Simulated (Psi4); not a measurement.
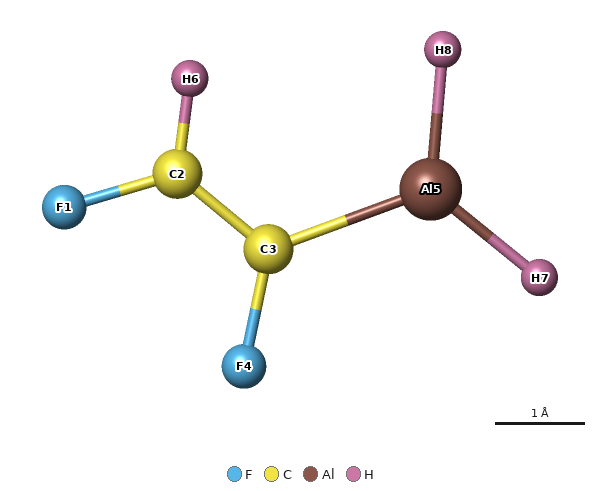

Figure 1. The input geometry (ball-and-stick view, seen on its broad side; atoms are numbered from 1 in the order of the input). Sticks mark near contacts.

**Run report: C2H3AlF2, single-point calculation**

The run: single-point calculation of C2H3AlF2, SMILES FC=[C](F)[AlH2]. Method and program: wB97X-D/6-31G*, RKS (Psi4 1.11).

The geometry comes from this level: PBE0-D4/def2-TZVP.

## Output
```
Psi4 1.11 release

  //>>>>>>>>>>>>>>>>>>>>>>>>>>>>>>>>>>>//
  //       Guess SCF, 3-21g Basis      //
  //<<<<<<<<<<<<<<<<<<<<<<<<<<<<<<<<<<<//

   => Loading Basis Set <=

    Name: 3-21G
    Role: ORBITAL
    Keyword: BASIS

         ---------------------------------------------------------
                           SCF Castup computation                     => WB97X-D: Empirical Dispersion <=

    Chai and Head-Gordon Dispersion Correction

        s6 =       1.000000

         ---------------------------------------------------------
                                   SCF
                              RKS Reference
                        1 Threads,   1525 MiB Core
         ---------------------------------------------------------

  ==> Geometry <==

    Molecular point group: c1
    Full point group: C1

    Geometry (in Angstrom), charge = 0, multiplicity = 1:

       Center              X                  Y                   Z               Mass
    ------------   -----------------  -----------------  -----------------  -----------------
         F            0.791287240680     0.798191400429     1.932764156158    18.998403162730
         C            0.149587240680     0.852291400429     0.771864156158    12.000000000000
         C            0.026087240680    -0.184808599571    -0.058435843842    12.000000000000
         F            0.587887240680    -1.358208599571     0.305364156158    18.998403162730
         AL          -0.940912759320     0.019391400429    -1.737135843842    26.981538530000
         H           -0.273212759320     1.825491400429     0.550364156158     1.007825032230
         H           -1.094112759320    -1.199408599571    -2.729335843842     1.007825032230
         H           -1.532912759320     1.463991400429    -1.999735843842     1.007825032230

  Running in c1 symmetry.

  Rotational constants: A =      0.26459  B =      0.07697  C =      0.05963 [cm^-1]
  Rotational constants: A =   7932.28036  B =   2307.50452  C =   1787.51537 [MHz]
  Nuclear repulsion =  197.251836617925107

  Charge       = 0
  Multiplicity = 1
  Electrons    = 46
  Nalpha       = 23
  Nbeta        = 23

  ==> Algorithm <==

  SCF Algorithm Type is DF.
  DIIS enabled.
  MOM disabled.
  Fractional occupation disabled.
  Guess Type is SAD.
  Energy threshold   = 1.00e-06
  Density threshold  = 1.00e-06
  Integral threshold = 1.00e-12

  ==> Primary Basis <==

  Basis Set: 3-21G
    Blend: 3-21G
    Number of shells: 33
    Number of basis functions: 55
    Number of Cartesian functions: 55
    Spherical Harmonics?: false
    Max angular momentum: 1

  ==> DFT Potential <==

   => LibXC <=

    Version 7.1.2

   => Composite Functional: WB97X-D <=

    wB97X-D Hyb-GGA Exchange-Correlation Functional

    Deriv               =              1
    GGA                 =           TRUE
    Meta                =          FALSE

    Exchange Hybrid     =           TRUE
    MP2 Hybrid          =          FALSE

   => Exchange-Correlation Functionals <=

    1.0000   wB97X-D range-separated functional

   => Exact (HF) Exchange <=

    0.7780            HF,LR [omega = 0.2000]
    0.2220               HF

   => LibXC Density Thresholds  <==

    XC_HYB_GGA_XC_WB97X_D:  1.00E-14

   => Molecular Quadrature <=

    Radial Scheme          =       TREUTLER
    Pruning Scheme         =           NONE
    Nuclear Scheme         =       TREUTLER

    Blocking Scheme        =         OCTREE
    BS radius alpha        =              1
    Pruning alpha          =              1
    Radial Points          =             75
    Spherical Points       =            302
    Total Points           =         173708
    Total Blocks           =           1361
    Max Points             =            256
    Max Functions          =             52
    Weights Tolerance      =       1.00E-15

   => Loading Basis Set <=

    Name: (3-21G AUX)
    Role: JKFIT
    Keyword: DF_BASIS_SCF

  ==> Integral Setup <==

  DFHelper Memory: AOs need 0.041 GiB; user supplied 0.924 GiB.
  SCF_SUBTYPE=INCORE selected. In-core MEM_DF algorithm will be used.
  Using in-core AOs.

  ==> MemDFJK: Density-Fitted J/K Matrices <==

    J tasked:                   Yes
    K tasked:                   Yes
    wK tasked:                  Yes
    Omega:                2.000E-01
    Memory [MiB]:               946
    Algorithm:                 Core
    Schwarz Cutoff:           1E-12
    Mask sparsity (%):       5.2893
    Fitting Condition:        1E-10

   => Auxiliary Basis Set <=

  Basis Set: (3-21G AUX)
    Blend: DEF2-UNIVERSAL-JKFIT
    Number of shells: 156
    Number of basis functions: 579
    Number of Cartesian functions: 579
    Spherical Harmonics?: false
    Max angular momentum: 4

  Cached 100.0% of DFT collocation blocks in 0.193 [GiB].

  Minimum eigenvalue in the overlap matrix is 1.0712340314E-02.
  Reciprocal condition number of the overlap matrix is 2.6739598404E-03.
    Using symmetric orthogonalization.

  ==> Pre-Iterations <==

  SCF Guess: Superposition of Atomic Densities via on-the-fly atomic UHF (no occupation information).

   -------------------------
    Irrep   Nso     Nmo
   -------------------------
     A         55      55
   -------------------------
    Total      55      55
   -------------------------

  ==> Iterations <==

                           Total Energy        Delta E     RMS |[F,P]|

   @DF-RKS iter SAD:  -516.29141861935136   -5.16291e+02   0.00000e+00
   @DF-RKS iter   1:  -517.09215719480233   -8.00739e-01   5.46534e-03 ADIIS/DIIS
   @DF-RKS iter   2:  -517.11768622261525   -2.55290e-02   3.79481e-03 ADIIS/DIIS
   @DF-RKS iter   3:  -517.13409242541832   -1.64062e-02   8.45944e-04 ADIIS/DIIS
   @DF-RKS iter   4:  -517.13505694147102   -9.64516e-04   2.56430e-04 ADIIS/DIIS
   @DF-RKS iter   5:  -517.13514886737164   -9.19259e-05   3.89865e-05 DIIS
   @DF-RKS iter   6:  -517.13515099747303   -2.13010e-06   2.26371e-05 DIIS
   @DF-RKS iter   7:  -517.13515163933641   -6.41863e-07   3.38230e-06 DIIS
   @DF-RKS iter   8:  -517.13515169888990   -5.95535e-08   7.92806e-07 DIIS
  Energy and wave function converged.

  ==> Post-Iterations <==

   Electrons on quadrature grid:
      Ntotal   =   46.0000369905 ; deviation = 3.699e-05

    Orbital Energies [Eh]
    ---------------------

    Doubly Occupied:

       1A    -55.795807     2A    -24.711616     3A    -24.688309
       4A    -10.331016     5A    -10.304186     6A     -4.235355
       7A     -2.774039     8A     -2.768196     9A     -2.767877
      10A     -1.338345    11A     -1.305890    12A     -0.875820
      13A     -0.690090    14A     -0.629648    15A     -0.606831
      16A     -0.558734    17A     -0.541451    18A     -0.513108
      19A     -0.485874    20A     -0.464238    21A     -0.400269
      22A     -0.383312    23A     -0.332164

    Virtual:

      24A     -0.007036    25A      0.110199    26A      0.112778
      27A      0.133814    28A      0.147138    29A      0.202802
      30A      0.239178    31A      0.279401    32A      0.308384
      33A      0.308419    34A      0.358940    35A      0.473986
      36A      0.523817    37A      0.795718    38A      0.824834
      39A      0.882474    40A      0.883035    41A      0.930692
      42A      1.079443    43A      1.178530    44A      1.220091
      45A      1.254841    46A      1.394188    47A      1.723053
      48A      1.959678    49A      2.015823    50A      2.122230
      51A      2.133031    52A      2.154784    53A      2.185522
      54A      3.605034    55A      3.951811

    Final Occupation by Irrep:
              A
    DOCC [    23 ]
    NA   [    23 ]
    NB   [    23 ]

  @DF-RKS Final Energy:  -517.13515169888990

   => Energetics <=

    Nuclear Repulsion Energy =            197.2518366179251075
    One-Electron Energy =               -1108.8557449722659385
    Two-Electron Energy =                 430.8872449335307806
    DFT Exchange-Correlation Energy =     -36.4162400193918359
    Empirical Dispersion Energy =          -0.0022482586880885
    VV10 Nonlocal Energy =                  0.0000000000000000
    Total Energy =                       -517.1351516988898993

Computation Completed

  //>>>>>>>>>>>>>>>>>>>>>>>>>>>>>>>>>>>//
  //              WB97X-D              //
  //<<<<<<<<<<<<<<<<<<<<<<<<<<<<<<<<<<<//

   => Loading Basis Set <=

    Name: 6-31G*
    Role: ORBITAL
    Keyword: BASIS

   => WB97X-D: Empirical Dispersion <=

    Chai and Head-Gordon Dispersion Correction

        s6 =       1.000000

         ---------------------------------------------------------
                                   SCF
                              RKS Reference
                        1 Threads,   1525 MiB Core
         ---------------------------------------------------------

  ==> Geometry <==

    Molecular point group: c1
    Full point group: C1

    Geometry (in Angstrom), charge = 0, multiplicity = 1:

       Center              X                  Y                   Z               Mass
    ------------   -----------------  -----------------  -----------------  -----------------
         F            0.791287240680     0.798191400429     1.932764156158    18.998403162730
         C            0.149587240680     0.852291400429     0.771864156158    12.000000000000
         C            0.026087240680    -0.184808599571    -0.058435843842    12.000000000000
         F            0.587887240680    -1.358208599571     0.305364156158    18.998403162730
         AL          -0.940912759320     0.019391400429    -1.737135843842    26.981538530000
         H           -0.273212759320     1.825491400429     0.550364156158     1.007825032230
         H           -1.094112759320    -1.199408599571    -2.729335843842     1.007825032230
         H           -1.532912759320     1.463991400429    -1.999735843842     1.007825032230

  Running in c1 symmetry.

  Rotational constants: A =      0.26459  B =      0.07697  C =      0.05963 [cm^-1]
  Rotational constants: A =   7932.28036  B =   2307.50452  C =   1787.51537 [MHz]
  Nuclear repulsion =  197.251836617925107

  Charge       = 0
  Multiplicity = 1
  Electrons    = 46
  Nalpha       = 23
  Nbeta        = 23

  ==> Algorithm <==

  SCF Algorithm Type is DF.
  DIIS enabled.
  MOM disabled.
  Fractional occupation disabled.
  Guess Type is SAD.
  Energy threshold   = 1.00e-06
  Density threshold  = 1.00e-06
  Integral threshold = 1.00e-12

  ==> Primary Basis <==

  Basis Set: 6-31G*
    Blend: 6-31G*
    Number of shells: 38
    Number of basis functions: 85
    Number of Cartesian functions: 85
    Spherical Harmonics?: false
    Max angular momentum: 2

  ==> DFT Potential <==

   => LibXC <=

    Version 7.1.2

   => Composite Functional: WB97X-D <=

    wB97X-D Hyb-GGA Exchange-Correlation Functional

    Deriv               =              1
    GGA                 =           TRUE
    Meta                =          FALSE

    Exchange Hybrid     =           TRUE
    MP2 Hybrid          =          FALSE

   => Exchange-Correlation Functionals <=

    1.0000   wB97X-D range-separated functional

   => Exact (HF) Exchange <=

    0.7780            HF,LR [omega = 0.2000]
    0.2220               HF

   => LibXC Density Thresholds  <==

    XC_HYB_GGA_XC_WB97X_D:  1.00E-14

   => Molecular Quadrature <=

    Radial Scheme          =       TREUTLER
    Pruning Scheme         =           NONE
    Nuclear Scheme         =       TREUTLER

    Blocking Scheme        =         OCTREE
    BS radius alpha        =              1
    Pruning alpha          =              1
    Radial Points          =             75
    Spherical Points       =            302
    Total Points           =         174006
    Total Blocks           =           1360
    Max Points             =            256
    Max Functions          =             83
    Weights Tolerance      =       1.00E-15

   => Loading Basis Set <=

    Name: (6-31G* AUX)
    Role: JKFIT
    Keyword: DF_BASIS_SCF

  Computing basis projection from 3-21G to 6-31G*

  ==> Integral Setup <==

  DFHelper Memory: AOs need 0.088 GiB; user supplied 0.783 GiB.
  SCF_SUBTYPE=INCORE selected. In-core MEM_DF algorithm will be used.
  Using in-core AOs.

  ==> MemDFJK: Density-Fitted J/K Matrices <==

    J tasked:                   Yes
    K tasked:                   Yes
    wK tasked:                  Yes
    Omega:                2.000E-01
    Memory [MiB]:               802
    Algorithm:                 Core
    Schwarz Cutoff:           1E-12
    Mask sparsity (%):       1.8547
    Fitting Condition:        1E-10

   => Auxiliary Basis Set <=

  Basis Set: (6-31G* AUX)
    Blend: CC-PVDZ-JKFIT
    Number of shells: 159
    Number of basis functions: 529
    Number of Cartesian functions: 529
    Spherical Harmonics?: false
    Max angular momentum: 3

  Cached 100.0% of DFT collocation blocks in 0.334 [GiB].

  Minimum eigenvalue in the overlap matrix is 2.7922566026E-03.
  Reciprocal condition number of the overlap matrix is 4.2350309621E-04.
    Using symmetric orthogonalization.

  ==> Pre-Iterations <==

  SCF Guess: Orbitals guess was supplied from a previous computation.

   -------------------------
    Irrep   Nso     Nmo
   -------------------------
     A         85      85
   -------------------------
    Total      85      85
   -------------------------

  ==> Iterations <==

                           Total Energy        Delta E     RMS |[F,P]|

   @DF-RKS iter   0:  -519.77742457863951   -5.19777e+02   1.82749e-02
   @DF-RKS iter   1:  -519.95687052349513   -1.79446e-01   1.03526e-03 ADIIS/DIIS
   @DF-RKS iter   2:  -519.95986321271550   -2.99269e-03   6.16745e-04 ADIIS/DIIS
   @DF-RKS iter   3:  -519.96098338875800   -1.12018e-03   1.91434e-04 ADIIS/DIIS
   @DF-RKS iter   4:  -519.96107251897854   -8.91302e-05   8.27819e-05 DIIS
   @DF-RKS iter   5:  -519.96108844961225   -1.59306e-05   8.54939e-06 DIIS
   @DF-RKS iter   6:  -519.96108883586146   -3.86249e-07   1.76286e-06 DIIS
   @DF-RKS iter   7:  -519.96108885229421   -1.64328e-08   1.28114e-06 DIIS
   @DF-RKS iter   8:  -519.96108885802551   -5.73129e-09   1.53405e-07 DIIS
  Energy and wave function converged.

  ==> Post-Iterations <==

   Electrons on quadrature grid:
      Ntotal   =   46.0000133168 ; deviation = 1.332e-05

    Orbital Energies [Eh]
    ---------------------

    Doubly Occupied:

       1A    -56.200519     2A    -24.847034     3A    -24.826212
       4A    -10.391084     5A    -10.361838     6A     -4.260322
       7A     -2.804504     8A     -2.796492     9A     -2.796141
      10A     -1.339768    11A     -1.309558    12A     -0.867957
      13A     -0.699395    14A     -0.633986    15A     -0.613923
      16A     -0.565720    17A     -0.545250    18A     -0.526611
      19A     -0.490582    20A     -0.473596    21A     -0.397751
      22A     -0.387774    23A     -0.335992

    Virtual:

      24A     -0.004185    25A      0.097670    26A      0.105047
      27A      0.118949    28A      0.132622    29A      0.176117
      30A      0.193950    31A      0.251049    32A      0.266669
      33A      0.290760    34A      0.325148    35A      0.424518
      36A      0.486999    37A      0.524753    38A      0.547796
      39A      0.605890    40A      0.649437    41A      0.649858
      42A      0.680500    43A      0.719588    44A      0.778570
      45A      0.804546    46A      0.820475    47A      0.883995
      48A      0.913125    49A      1.032092    50A      1.093625
      51A      1.193554    52A      1.198526    53A      1.218105
      54A      1.279300    55A      1.381002    56A      1.381713
      57A      1.450038    58A      1.478036    59A      1.520093
      60A      1.561180    61A      1.678946    62A      1.760299
      63A      1.874980    64A      1.888406    65A      1.889413
      66A      1.931091    67A      1.955254    68A      1.968937
      69A      2.078499    70A      2.140111    71A      2.209961
      72A      2.281638    73A      2.367835    74A      2.370291
      75A      2.438617    76A      2.541672    77A      2.721359
      78A      2.753801    79A      3.019917    80A      3.122323
      81A      3.269484    82A      4.163741    83A      4.312917
      84A      4.426686    85A      5.205582

    Final Occupation by Irrep:
              A
    DOCC [    23 ]
    NA   [    23 ]
    NB   [    23 ]

  @DF-RKS Final Energy:  -519.96108885802551

   => Energetics <=

    Nuclear Repulsion Energy =            197.2518366179251075
    One-Electron Energy =               -1112.5052132754722152
    Two-Electron Energy =                 431.8047067179347778
    DFT Exchange-Correlation Energy =     -36.5101706597252118
    Empirical Dispersion Energy =          -0.0022482586880885
    VV10 Nonlocal Energy =                  0.0000000000000000
    Total Energy =                       -519.9610888580255050

Computation Completed

Properties will be evaluated at   0.000000,   0.000000,   0.000000 [a0]

Properties computed using the SCF density matrix

 Multipole Moments:

 ------------------------------------------------------------------------------------
     Multipole            Electronic (a.u.)      Nuclear  (a.u.)        Total (a.u.)
 ------------------------------------------------------------------------------------

 L = 1.  Multiply by 2.5417464519 to convert [e a0] to [Debye]
 Dipole X            :          2.7701775           -3.1473142           -0.3771366
 Dipole Y            :         -1.9546725            2.4696914            0.5150189
 Dipole Z            :          4.0158901           -4.4177050           -0.4018149
 Magnitude           :                                                    0.7542756

 ------------------------------------------------------------------------------------

	total time  =          7 seconds =       0.12 minutes
```

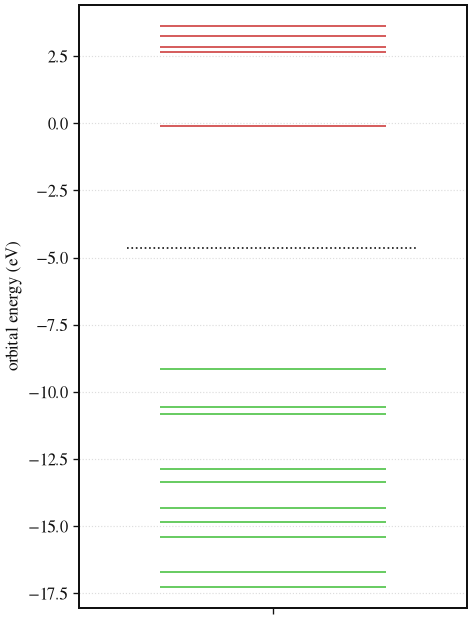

Figure 2. Orbital energies near the frontier; the dotted line parts filled from empty levels, and levels within 0.02 eV of each other stand side by side. Highest filled −9.14 eV, lowest empty −0.11 eV, 9.03 eV apart.

This output came from the following input.

## Input (c2h3alf2.py)
```python
import psi4

psi4.set_memory(1600000000)
psi4.set_num_threads(1)
psi4.set_output_file('output.dat', False)

m = psi4.geometry("""
F      1.088600     0.513900     2.296300
C      0.446900     0.568000     1.135400
C      0.323400    -0.469100     0.305100
F      0.885200    -1.642500     0.668900
Al    -0.643600    -0.264900    -1.373600
H      0.024100     1.541200     0.913900
H     -0.796800    -1.483700    -2.365800
H     -1.235600     1.179700    -1.636200
symmetry c1
""")

psi4.set_options({
    'basis': '6-31G*',
    'scf_type': 'df',
    'basis_guess': True,
})

e_tot, wfn = psi4.energy('WB97X-D', molecule=m, return_wfn=True)
print('E =', round(e_tot, 9))
```

Launched with:
```bash
python c2h3alf2.py
```

## Summary

```json
{"quantity": "outcome", "value": "converged"}
{"quantity": "total energy", "value": "−519.961089 hartree"}
{"quantity": "dispersion energy", "value": "−0.002248 hartree"}
{"quantity": "basis functions", "value": "85"}
{"quantity": "HOMO", "value": "−9.14 eV"}
{"quantity": "LUMO", "value": "−0.11 eV"}
{"quantity": "dipole moment", "value": "1.92 D"}
{"quantity": "hardware", "value": "1 thread of Intel Xeon (Granite Rapids), 64 GiB of memory available, shared host"}
{"quantity": "wall time", "value": "7.2 s"}
{"quantity": "peak memory", "value": "0.66 GiB"}
```
